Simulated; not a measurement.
# How fast states decay through CsLiMoS2O2, part 2 of 2

Aim: relax a made-up compound, CsLiMoS2O2, and see how good a tunnel barrier it would be. It is built by putting S for part of the O in the CsLiMoO4 structure of space group F-43m, with the volume rescaled by atomic radii. The parent structure comes from the Materials Project.

PBE DFT, plane waves, PAW files (the session's first sound run).

So far. Step 2 (Relaxing the new crystal): The largest force component on a free atom ends at 0.019 eV/Å.

The structure was built from a prototype and need not be the compound's stable phase.

### 3. Band edges

The energy window and the wavevectors of the next steps follow from the band edges, so these are searched first, off the mesh as well.

Contents of input.yaml:

```yaml
crystal:
  lattice:
    - [0.5196836765, 4.7759784745, 4.7927093062]
    - [5.3123929828, 0.0, 5.3123929828]
    - [4.7927093062, 4.7759784745, 0.5196836765]
  atoms:
    - { symbol: Cs, position: [0.2768476966, 0.2231523034, 0.2768476966] }
    - { symbol: Li, position: [0.466727642, 0.533272358, 0.466727642] }
    - { symbol: Mo, position: [0.7616037769, 0.7383962231, 0.7616037769] }
    - { symbol: O, position: [0.6324626998, 0.6318602109, 0.1038168784] }
    - { symbol: S, position: [0.6292706532, 0.6274753489, 0.6292706532] }
    - { symbol: O, position: [0.1038168784, 0.6318602109, 0.6324626998] }
    - { symbol: S, position: [0.6292706532, 0.1139833447, 0.6292706532] }
kpoints:
  mp_grid: { grid: [6, 6, 6] }
  band_path: { path: [VBM, CBM], npoints: 30 }
scf:
  occupations: { method: fixed }
hamiltonian:
  xc: pbe
output:
  eigenvalues: true
  write_potential: true
  write_density: true
  volumetric_format: npy
```

On the command line:

```bash
$ dft run input.yaml --threads 2 --pin off --max-ram 4096MiB --backend cpu --events-out ev --progress --plain --runs-dir out
```

Numbers of over 12 decimals in the logs are rounded to 6 here.

The program printed:

```text
[...]
Crystal: 7 atoms, lattice volume = 216.829 Å³
Basis set: ecut = 420 eV, 4249 PW (Γ)
Bands: 32, of which v1, the nominal top of the filled ones, is band 25 counted from 1 (24 counted from 0)
Symmetry: 4 space group operations
[...]
k-points: 46 of 216 (time reversal used)
[...]
SCF iter   1: F=—  HF=-13776.340621 eV  |F-HF|=—  |Δ(HF+E_count)|=         —  Δρ=2.47e-3  dr2=2.23e-2  ethr=1.77e-3  ⟨swp⟩=5.0  Hψ=5700  notcnv=0  defer=230
[...]
SCF iter   8: F=-13776.338065 eV  HF=-13776.338065 eV  |F-HF|=2.46e-9  |Δ(HF+E_count)|=   1.93e-7  Δρ=2.15e-6  dr2=2.61e-8  ethr=2.00e-10  ⟨swp⟩=10.3  Hψ=5523  notcnv=0
SCF 1 converged in 8 iterations: F = -13776.338065 eV  dr2 = 2.61e-8
[...]
NSCF: frozen V_eff on 46 k-points
[...]
WARN: The input density's exchange-correlation potential varies sharply where the density is thin. Do not read a vacuum level from v_tot or v_xc, or from such a field of the output density. On a cell that repeats whose density bears no net charge and no dipole along the vacuum's axis use v_es (v_loc + v_h of the components); under efield.dipole_correction with no amplitude use v_es + v_field, which holds any external [...]
SCF converged after 8 iterations
Free energy (F): -13776.338065 eV
[...]
Internal energy: -13776.338065 eV  (E = F + TS)
E sigma→0 (E₀):  -13776.338065 eV
Fermi energy:    1.493606 eV
[...]
--- Band table (eV; the first three rows and the last of 46) ---
  k-point 0: bands = [... 21 lower, -0.0662, 0.9913, 1.2552, 1.4936, 3.9679, 4.1908, 5.4082, 5.6109, ... 3 higher]
  k-point 1: bands = [... 21 lower, -0.0209, 0.9347, 1.2091, 1.4779, 4.0046, 4.2218, 5.5774, 5.6584, ... 3 higher]
  k-point 2: bands = [... 21 lower, 0.0545, 0.8212, 1.0894, 1.4460, 4.0793, 4.2918, 5.5157, 5.6942, ... 3 higher]
  k-point 45: bands = [... 21 lower, 0.1800, 0.9158, 0.9515, 1.2590, 3.8009, 4.5932, 5.2420, 5.5248, ... 3 higher]
```

Run time: 36 s. Hardware: 2 threads of Arm Neoverse V2, shared host; peak memory 0.57 GiB; 71 s of CPU time.

This step gave:

```yaml
free_energy: -13776.3381 eV
fermi_energy: 1.494 eV
gap_on_the_k_mesh: 2.307 eV
gap_on_path: 2.307 eV, by band count; negative where bands overlap
direct_gap_on_path: 2.474 eV
edge_places_on_path: 0, 0.6578 1/A along the path
```

Electronic bands along the path, in eV, zero at the Fermi level (highest filled level under fixed occupations); v1 is the highest filled band, c1 the lowest empty one:

| point | v4 | v3 | v2 | v1 | c1 | c2 | c3 | c4 |
| --- | --- | --- | --- | --- | --- | --- | --- | --- |
| VBM | -1.56 | -0.50 | -0.24 | 0.00 | 2.47 | 2.70 | 3.91 | 4.12 |
| CBM | -1.31 | -0.58 | -0.54 | -0.23 | 2.31 | 3.10 | 3.75 | 4.03 |

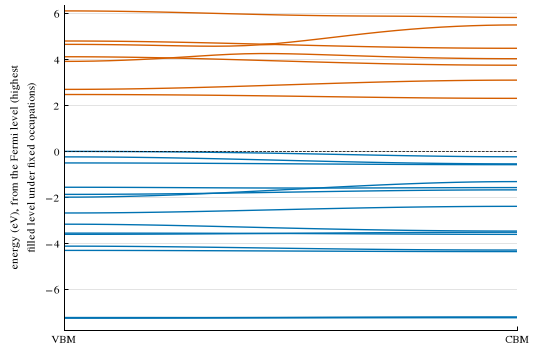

Electronic bands along the path; lines of filled and empty bands in two colours.

The searched edges give 2.31 eV, as on the mesh.

### 4. Complex bands

This step: PBE DFT, plane waves, PAW files; complex bands by layer matching along the plane's normal.

The same crystal is laid in a cell whose first two vectors span the (001) plane (indices of the standard conventional cell, whose axes can be ordered otherwise than in the bulk input). At fixed energy and wavevector in the plane the solver finds all kz, real and complex. A few wavevectors are listed, (0, 0) and (0.5, 0) in units of the plane's reciprocal vectors; the slowest state needn't be among them.

Contents of input.yaml:

```yaml
crystal:
  lattice:
    - [6.042970798, 0.0, 0.0]
    - [0.0, 7.512858205, 0.0]
    - [3.021485399, 3.756429102, 4.775978474]
  atoms:
    - { symbol: Cs, position: [0.7231523034, 0.2231523034, 0.5536953932] }
    - { symbol: Li, position: [0.533272358, 0.533272358, 0.933455284] }
    - { symbol: Mo, position: [0.2383962231, 0.7383962231, 0.5232075538] }
    - { symbol: O, position: [0.8961831216, 0.6318602109, 0.7362795782] }
    - { symbol: S, position: [0.3707293468, 0.6274753489, 0.2585413064] }
    - { symbol: O, position: [0.3675373002, 0.6318602109, 0.7362795782] }
    - { symbol: S, position: [0.3707293468, 0.1139833447, 0.2585413064] }
kpoints:
  mp_grid: { grid: [6, 6, 6] }
scf:
  occupations: { method: fixed }
hamiltonian:
  xc: pbe
output:
  eigenvalues: true
  transmission:
    leads: [[0, 0]]
    kpoints: [[0.0, 0.0], [0.5, 0.0]]
    e_range: [-1.0, 3.31]
    de: 0.07
```

The program printed:

```text
[...]
Crystal: 7 atoms, lattice volume = 216.829 Å³
Basis set: ecut = 420 eV, 4249 PW (Γ)
Bands: 32, of which v1, the nominal top of the filled ones, is band 25 counted from 1 (24 counted from 0)
Symmetry: 4 space group operations
[...]
k-points: 46 of 216 (time reversal used)
[...]
SCF iter   1: F=—  HF=-13776.340564 eV  |F-HF|=—  |Δ(HF+E_count)|=         —  Δρ=2.47e-3  dr2=2.23e-2  ethr=1.77e-3  ⟨swp⟩=5.0  Hψ=5699  notcnv=0  defer=230
[...]
SCF iter   8: F=-13776.338033 eV  HF=-13776.338033 eV  |F-HF|=2.68e-9  |Δ(HF+E_count)|=   1.97e-7  Δρ=2.15e-6  dr2=2.60e-8  ethr=2.00e-10  ⟨swp⟩=10.4  Hψ=5550  notcnv=0
SCF 1 converged in 8 iterations: F = -13776.338033 eV  dr2 = 2.60e-8
[...]
transmission: 7 of 14 steps passed
transmission: 14 of 14 steps passed
SCF converged after 8 iterations
Free energy (F): -13776.338033 eV
[...]
Internal energy: -13776.338033 eV  (E = F + TS)
E sigma→0 (E₀):  -13776.338033 eV
Fermi energy:    1.493604 eV
[...]
--- Band table (eV; the first three rows and the last of 46) ---
  k-point 0: bands = [... 21 lower, -0.0662, 0.9913, 1.2552, 1.4936, 3.9679, 4.1908, 5.4083, 5.6109, ... 3 higher]
  k-point 1: bands = [... 21 lower, -0.0903, 0.9727, 1.1755, 1.4518, 3.9349, 4.2932, 5.5090, 5.6815, ... 3 higher]
  k-point 2: bands = [... 21 lower, 0.0047, 0.9349, 1.0241, 1.3394, 3.8512, 4.4938, 5.3261, 5.6390, ... 3 higher]
  k-point 45: bands = [... 21 lower, 0.4041, 0.8915, 0.9812, 1.1380, 3.9910, 4.4061, 4.8917, 5.9116, ... 3 higher]
--- Transmission ---
  basis      : 397 plane waves across, 7 finite elements along
  points     : 2, as listed
  energies   : 62 from -1.000000 to 3.270000 eV about the Fermi level, 0.070000 eV apart; the leads are filled to 1.153650 eV, and channels, transmission and decay are at 1.170000 eV
  crystal 0  : S2Mo1Cs1O2Li1, at the sites [0, 0], period 4.7760 Å: whole cells are its period
    offset         : up to 0.0000 Å between an atom of the period and one for which it stands
    channels       : 0.000000e0 a spin
    conductance    : none, the energies end too early or step too widely for 300 K: set another output.transmission.e_range or a lower de, or, where they end at an eighth of basis.ecutwfc, a higher one
    slowest decay  : 0.4821 /Å at (0.0000, 0.0000)
```

Run time: 2.3 min. Hardware: 2 threads; peak memory 1.4 GiB; 3.9 min of CPU time.

This step gave:

- free energy: -13776.3380 eV
- level to which the leads are filled: 1.154 eV from the Fermi level
- decay constant at the filling level, zone centre: 0.4821 Å⁻¹
- decay constant at the filling level, slowest listed point: 0.4821 Å⁻¹

K parallel (0, 0); values up to 1.5 1/Å, a degenerate pair printed once or twice; energies at which all values exceed this have no row. Table of Im kz of the slowest decaying states by energy, zero at the highest filled level on the SCF mesh:

| energy (eV) | decay 1 (Å⁻¹) | decay 2 (Å⁻¹) | decay 3 (Å⁻¹) | decay 4 (Å⁻¹) |
| --- | --- | --- | --- | --- |
| -1.0000 | 0.237 | 0.444 | 0.450 | 0.477 |
| -0.7200 | 0.277 | 0.306 | 0.458 | 0.476 |
| -0.5100 | 0.261 | 0.491 | 0.530 | 0.705 |
| -0.2300 | 0.0677 | 0.502 | 0.545 | 0.592 |
| -0.0200 | 0.305 | 0.506 | 0.551 | 0.701 |
| 0.2600 | 0.409 | 0.507 | 0.554 | 0.614 |
| 0.4700 | 0.451 | 0.505 | 0.552 | 0.665 |
| 0.7500 | 0.484 | 0.499 | 0.544 | 0.705 |
| 1.0300 | 0.489 | 0.498 | 0.531 | 0.727 |
| 1.2400 | 0.479 | 0.498 | 0.515 | 0.737 |
| 1.5200 | 0.462 | 0.485 | 0.486 | 0.716 |
| 1.7300 | 0.447 | 0.452 | 0.468 | 0.698 |
| 2.0100 | 0.377 | 0.422 | 0.427 | 0.670 |
| 2.2200 | 0.242 | 0.378 | 0.397 | 0.647 |
| 2.5000 | 0.208 | 0.267 | 0.305 | 0.611 |
| 2.7800 | 0.402 | 0.565 | 0.568 | 0.703 |
| 2.9900 | 0.358 | 0.493 | 0.521 | 0.543 |
| 3.2700 | 0.257 | 0.292 | 0.440 | 0.511 |

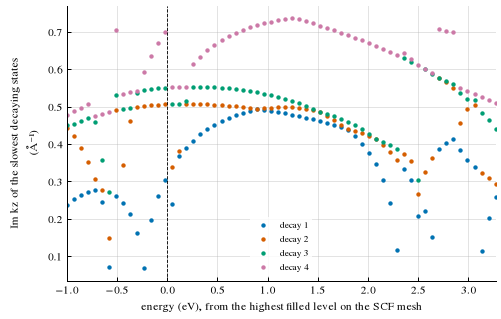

Im kz of the slowest decaying states, plotted against energy.

K parallel (0.5, 0); values up to 1.5 1/Å, a degenerate pair printed once or twice; energies at which all values exceed this have no row. The Im kz of the slowest decaying states by energy, zero at the highest filled level on the SCF mesh:

| energy (eV) | decay 1 (Å⁻¹) | decay 2 (Å⁻¹) | decay 3 (Å⁻¹) | decay 4 (Å⁻¹) |
| --- | --- | --- | --- | --- |
| -1.000 | 0.317 | 0.413 | 0.566 | 0.984 |
| -0.510 | 0.106 | 0.542 | 0.935 | 1.03 |
| -0.020 | 0.220 | 0.561 | 0.697 | 0.845 |
| 0.470 | 0.557 | 0.640 | 0.761 | 0.770 |
| 1.030 | 0.541 | 0.564 | 0.812 | 0.901 |
| 1.520 | 0.511 | 0.545 | 0.840 | 0.855 |
| 2.010 | 0.451 | 0.504 | 0.804 | 0.849 |
| 2.500 | 0.269 | 0.406 | 0.745 | 0.824 |
| 2.990 | 0.324 | 0.392 | 0.680 | 0.750 |

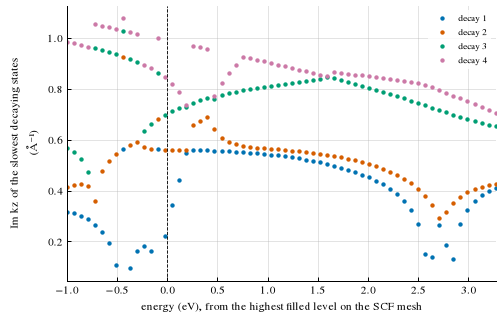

Im kz of the slowest decaying states against energy.

At the listed wavevectors the last open channel is at -0.02 eV and the next at +2.36 eV on the grid. At +1.17 eV, the grid energy nearest the filling level (the middle of the gap on the SCF mesh), the slowest state at the listed wavevectors decays with κ = 0.482 Å⁻¹, its amplitude falling by e over 2.1 Å. Through 1 nm of this crystal that state's transmission falls by exp(−2 × 0.482 Å⁻¹ × 10 Å) = 6.5e-5.

### 5. A check of the settings: basis.ecutwfc = "44.1 Ry"

This step: PBE DFT, plane waves, PAW files; complex bands by layer matching along the plane's normal; changed: basis.ecutwfc = "44.1 Ry".

This run repeats an earlier one, its twin (the complex run, plane (001)), with one setting changed (basis.ecutwfc; files written aside). It is meant to test whether the cutoff is converged.

Changes to input.yaml since step 4:

```diff
@@ -26 +26,3 @@
     de: 0.07
+basis:
+  ecutwfc: "44.1 Ry"
```

The program printed:

```text
[...]
Crystal: 7 atoms, lattice volume = 216.829 Å³
Basis set: ecut = 600.011067 eV, 7237 PW (Γ)
Bands: 32, of which v1, the nominal top of the filled ones, is band 25 counted from 1 (24 counted from 0)
Symmetry: 4 space group operations
[...]
k-points: 46 of 216 (time reversal used)
[...]
SCF iter   1: F=—  HF=-13776.354541 eV  |F-HF|=—  |Δ(HF+E_count)|=         —  Δρ=2.48e-3  dr2=2.21e-2  ethr=1.77e-3  ⟨swp⟩=5.0  Hψ=5702  notcnv=0  defer=230
[...]
SCF iter   8: F=-13776.352097 eV  HF=-13776.352097 eV  |F-HF|=6.64e-10  |Δ(HF+E_count)|=   2.10e-7  Δρ=2.27e-6  dr2=2.76e-8  ethr=2.00e-10  ⟨swp⟩=10.8  Hψ=5693  notcnv=0
SCF 1 converged in 8 iterations: F = -13776.352097 eV  dr2 = 2.76e-8
[...]
transmission: 8 of 16 steps passed
transmission: 16 of 16 steps passed
SCF converged after 8 iterations
Free energy (F): -13776.352097 eV
[...]
Internal energy: -13776.352097 eV  (E = F + TS)
E sigma→0 (E₀):  -13776.352097 eV
Fermi energy:    1.493702 eV
[...]
--- Band table (eV; the first three rows and the last of 46) ---
  k-point 0: bands = [... 21 lower, -0.0662, 0.9914, 1.2553, 1.4937, 3.9680, 4.1910, 5.4083, 5.6110, ... 3 higher]
  k-point 1: bands = [... 21 lower, -0.0903, 0.9727, 1.1756, 1.4519, 3.9350, 4.2934, 5.5091, 5.6816, ... 3 higher]
  k-point 2: bands = [... 21 lower, 0.0047, 0.9350, 1.0242, 1.3395, 3.8513, 4.4939, 5.3262, 5.6391, ... 3 higher]
  k-point 45: bands = [... 21 lower, 0.4041, 0.8915, 0.9813, 1.1381, 3.9911, 4.4063, 4.8918, 5.9117, ... 3 higher]
--- Transmission ---
  basis      : 571 plane waves across, 8 finite elements along
  points     : 2, as listed
[...]
channels       : 0.000000e0 a spin
[...]
slowest decay  : 0.4821 /Å at (0.0000, 0.0000)
```

Run time: 5.8 min. Hardware: 2 threads; peak memory 2.4 GiB; 11 min of CPU time.

Numbers from this step:

```yaml
free_energy: -13776.3521 eV
```

K parallel (0, 0); values up to 1.5 1/Å, a degenerate pair printed once or twice; energies at which all values exceed this have no row. Table of Im kz of the slowest decaying states by energy, zero at the highest filled level on the SCF mesh:

| energy (eV) | decay 1 (Å⁻¹) | decay 2 (Å⁻¹) | decay 3 (Å⁻¹) | decay 4 (Å⁻¹) |
| --- | --- | --- | --- | --- |
| -1.000 | 0.237 | 0.444 | 0.450 | 0.477 |
| -0.510 | 0.261 | 0.491 | 0.530 | 0.706 |
| -0.020 | 0.305 | 0.506 | 0.551 | 0.700 |
| 0.470 | 0.451 | 0.505 | 0.552 | 0.665 |
| 1.030 | 0.488 | 0.498 | 0.531 | 0.727 |
| 1.520 | 0.462 | 0.485 | 0.486 | 0.716 |
| 2.010 | 0.377 | 0.422 | 0.427 | 0.670 |
| 2.500 | 0.207 | 0.267 | 0.305 | 0.611 |
| 2.990 | 0.358 | 0.493 | 0.521 | 0.543 |

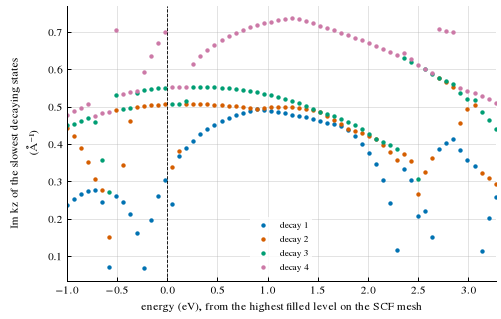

Im kz of the slowest decaying states against energy.

K parallel (0.5, 0); values up to 1.5 1/Å, a degenerate pair printed once or twice; energies at which all values exceed this have no row. Im kz of the slowest decaying states against energy, zero at the highest filled level on the SCF mesh:

| energy (eV) | decay 1 (Å⁻¹) | decay 2 (Å⁻¹) | decay 3 (Å⁻¹) | decay 4 (Å⁻¹) |
| --- | --- | --- | --- | --- |
| -1.000 | 0.317 | 0.413 | 0.566 | 0.984 |
| -0.510 | 0.106 | 0.542 | 0.935 | 1.03 |
| -0.020 | 0.219 | 0.561 | 0.697 | 0.845 |
| 0.470 | 0.557 | 0.641 | 0.760 | 0.770 |
| 1.030 | 0.541 | 0.564 | 0.812 | 0.901 |
| 1.520 | 0.510 | 0.545 | 0.84 | 0.855 |
| 2.010 | 0.451 | 0.504 | 0.804 | 0.849 |
| 2.500 | 0.270 | 0.407 | 0.745 | 0.824 |
| 2.990 | 0.324 | 0.392 | 0.680 | 0.751 |

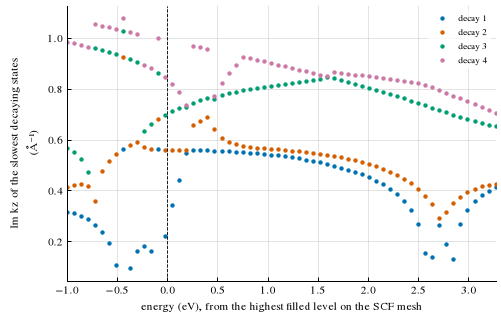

Im kz of the slowest decaying states, plotted against energy.

The least decay constant is 0.482 Å⁻¹ against 0.482 Å⁻¹ in the twin: no change within 1 %, at 2.7 times the CPU time.

### 6. Results

```yaml
band_gap: 2.31 eV
least_decay_constant_at_mid_gap_normal_to_001: 0.482 Å⁻¹
```

What this shows: With PBE, the slowest decay at the wavevectors tried is κ = 0.482 Å⁻¹, normal to (001). Through such a film the transmission near mid-gap falls as exp(−2κd), a factor of ten every 2.4 Å. A free electron under a barrier of half the gap would need a mass of 0.77 mₑ to decay at this rate. The compound is made up by substitution; its stability against other phases and against distortions of the cell's symmetry was not tested. A semilocal functional narrows gaps, so real decay constants are likely larger.

[Logs are printed without paths, hosts, clocks, repeated set-up lines and the standing remarks that a program may print on its own settings, such as how far it seeks lower states.]

[Hosts, paths, dates, database ids (printed as entryN), source tags and the programs' standing remarks are cut or masked in the printed files.]

[New means built here by substitution; the compound itself may be known and measured.]
